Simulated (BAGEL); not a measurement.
**HF/def2-SVPD (density fitting with qzvpp-jkfit) run of GeHBrO (SMILES [OH][Ge][Br])**

Aim: the vertical electron affinity of GeHBrO at HF/def2-SVPD (density fitting with qzvpp-jkfit), from 2 runs. 

The calculation is run with BAGEL 1.2.2.

5 further runs of the same task are left out: 2 that didn't finish, 3 set aside as unsound or not needed.

### Step 1. The system as given

GeHBrO: 4 atoms, total charge 0, spin state singlet. SMILES: `[OH][Ge][Br]`. The coordinates come from a PBE0-D4/def2-TZVP relaxation.

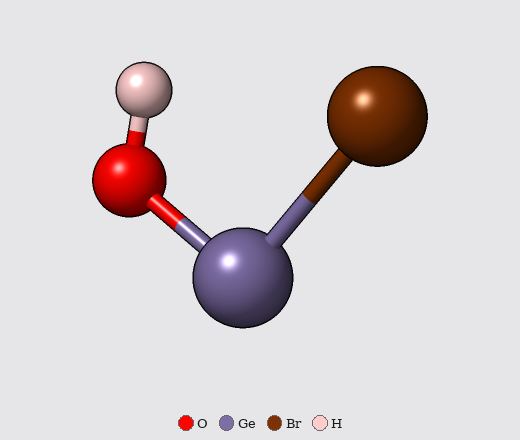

The structure, seen from a chosen angle (oxygen red, germanium purple, bromine brown, hydrogen pink).

### Step 2. The energy at HF/def2-SVPD (density fitting with qzvpp-jkfit)

File job.json:

```json
{ "bagel" : [

{
  "title" : "molecule",
  "basis" : "def2-svpd.json",
  "df_basis" : "qzvpp-jkfit",
  "angstrom" : "true",
  "geometry" : [
    { "atom" : "O", "xyz" : [      -0.884800,       0.569300,      -0.516300 ] },
    { "atom" : "Ge", "xyz" : [      -0.674200,      -0.628600,       0.771400 ] },
    { "atom" : "Br", "xyz" : [       1.688500,      -0.856600,       0.675300 ] },
    { "atom" : "H", "xyz" : [      -0.074000,       0.855700,      -0.950600 ] }
  ]
},

{ "title" : "hf" },

{ "title" : "print", "file" : "orbitals.molden", "orbitals" : "true" }

]}
```

The basis set def2-SVPD is read from a file made from the Basis Set Exchange's data (not shown).

The run is started by

```console
$ BAGEL_NUM_THREADS=1 BAGEL job.json > job.out
```

Standard output:

```text
* using 1 threads per process

  ===============================================================
  ===============================================================

  *** Geometry ***

  { "atom" : "O", "xyz" : [     -1.672030,      1.075821,     -0.975666 ] },
  { "atom" : "Ge", "xyz" : [     -1.274053,     -1.187882,      1.457735 ] },
  { "atom" : "Br", "xyz" : [      3.190803,     -1.618739,      1.276132 ] },
  { "atom" : "H", "xyz" : [     -0.139840,      1.617039,     -1.796374 ] },

  Number of auxiliary basis functions:      627

  Since a DF basis is specified, we compute 2- and 3-index integrals:
    o Being stored without compression. Storage requirement is 0.061 GB

  Number of basis functions:      110
  Number of electrons      :       76

    * METHOD: MOLECULE                             0.34

  *** RHF ***

  === Nuclear Repulsion ===
   390.5268563829

      * DIIS with orbital gradients will be used.

  === RHF iteration (def2-svpd.json) ===
      0      -4722.40656174          0.01915907           0.17
      1      -4722.50796477          0.01823005           0.16
      2      -4722.66932626          0.00137305           0.16
      3      -4722.67166263          0.00060374           0.16
      4      -4722.67209455          0.00017558           0.16
      5      -4722.67215578          0.00006053           0.16
      6      -4722.67216443          0.00002312           0.16
      7      -4722.67216537          0.00000868           0.16
      8      -4722.67216544          0.00000424           0.16
      9      -4722.67216546          0.00000119           0.16
     10      -4722.67216546          0.00000031           0.16
     11      -4722.67216546          0.00000012           0.16
     12      -4722.67216546          0.00000005           0.16
     13      -4722.67216546          0.00000002           0.16
     14      -4722.67216546          0.00000001           0.16
    * SCF iteration converged.

    * Permanent dipole moment:
           (    0.368395,     0.011285,    -0.066586) a.u.

    * METHOD: HF                                   2.74

    * METHOD: PRINT                                0.01

  ===============================================================
```

It took 3.3 s on 1 thread of Intel Xeon 6975P-C (Granite Rapids), shared host; peak memory 0.22 GiB.

### Step 3. The doublet anion

File hf.json:

```json
{ "bagel" : [

{
  "title" : "molecule",
  "basis" : "def2-svpd.json",
  "df_basis" : "qzvpp-jkfit",
  "angstrom" : true,
  "geometry" : [
    { "atom" : "O", "xyz" : [      -0.884800,       0.569300,      -0.516300 ] },
    { "atom" : "Ge", "xyz" : [      -0.674200,      -0.628600,       0.771400 ] },
    { "atom" : "Br", "xyz" : [       1.688500,      -0.856600,       0.675300 ] },
    { "atom" : "H", "xyz" : [      -0.074000,       0.855700,      -0.950600 ] }
  ]
},

{
  "title" : "uhf",
  "charge" : -1,
  "nopen" : 1
},

{
  "title" : "print",
  "file" : "orbitals.molden",
  "orbitals" : true
}

]}
```

The basis set def2-SVPD is read from a file made from the Basis Set Exchange's data (not shown).

The run is started by

```console
$ BAGEL_NUM_THREADS=1 BAGEL hf.json > hf.out
```

Standard output:

```text
* using 1 threads per process

  ===============================================================
  ===============================================================

  *** Geometry ***

  { "atom" : "O", "xyz" : [     -1.672030,      1.075821,     -0.975666 ] },
  { "atom" : "Ge", "xyz" : [     -1.274053,     -1.187882,      1.457735 ] },
  { "atom" : "Br", "xyz" : [      3.190803,     -1.618739,      1.276132 ] },
  { "atom" : "H", "xyz" : [     -0.139840,      1.617039,     -1.796374 ] },

  Number of auxiliary basis functions:      627

  Since a DF basis is specified, we compute 2- and 3-index integrals:
    o Being stored without compression. Storage requirement is 0.061 GB

  Number of basis functions:      110
  Number of electrons      :       76

    * METHOD: MOLECULE                             0.34

  *** Open-shell HF ***

  === Nuclear Repulsion ===
   390.5268563829

      * DIIS with orbital gradients will be used.

  === UHF iteration (def2-svpd.json) ===
      0      -4722.41440043          0.03787249           0.34
      1      -4722.53294901          0.03458322           0.33
      2      -4722.60185637          0.02382611           0.33
      3      -4722.68274794          0.00130405           0.33
      4      -4722.68345036          0.00050053           0.33
      5      -4722.68358135          0.00014142           0.33
      6      -4722.68362335          0.00004694           0.34
      7      -4722.68363425          0.00001976           0.34
      8      -4722.68363756          0.00001084           0.33
      9      -4722.68363875          0.00000535           0.33
     10      -4722.68363909          0.00000297           0.33
     11      -4722.68363923          0.00000130           0.33
     12      -4722.68363926          0.00000075           0.33
     13      -4722.68363928          0.00000045           0.33
     14      -4722.68363929          0.00000022           0.33
     15      -4722.68363929          0.00000010           0.33
     16      -4722.68363929          0.00000005           0.34
     17      -4722.68363929          0.00000002           0.33
     18      -4722.68363929          0.00000001           0.33
     19      -4722.68363929          0.00000001           0.33
    * SCF iteration converged.

    * S^2 (UHF) is 0.7742

    * Permanent dipole moment:
           (   -0.832527,    -0.106691,     0.239702) a.u.

    * METHOD: UHF                                  7.03

    * METHOD: PRINT                                0.01

  ===============================================================
```

Run time: 7.8 s. Hardware: 1 thread of Intel Xeon 6975P-C (Granite Rapids), shared host; peak memory 0.22 GiB.

### Step 4. Summary of results

Level: HF/def2-SVPD (density fitting with qzvpp-jkfit).

| quantity | value |
| --- | --- |
| singlet GeHBrO: total energy | -4722.67217 Eh |
| singlet GeHBrO: dipole moment | 0.95 D |
| singlet GeHBrO: HOMO energy | -10.34 eV |
| singlet GeHBrO: LUMO energy | 0.44 eV |
| singlet GeHBrO: HOMO–LUMO gap | 10.78 eV |
| doublet anion: total energy | -4722.68364 Eh |
| doublet anion: ⟨S²⟩ | 0.774 |
| vertical electron affinity (to the doublet anion) | 0.312 eV |

**Reading.** At fixed nuclei the extra electron is bound by 0.31 eV (7.2 kcal/mol).
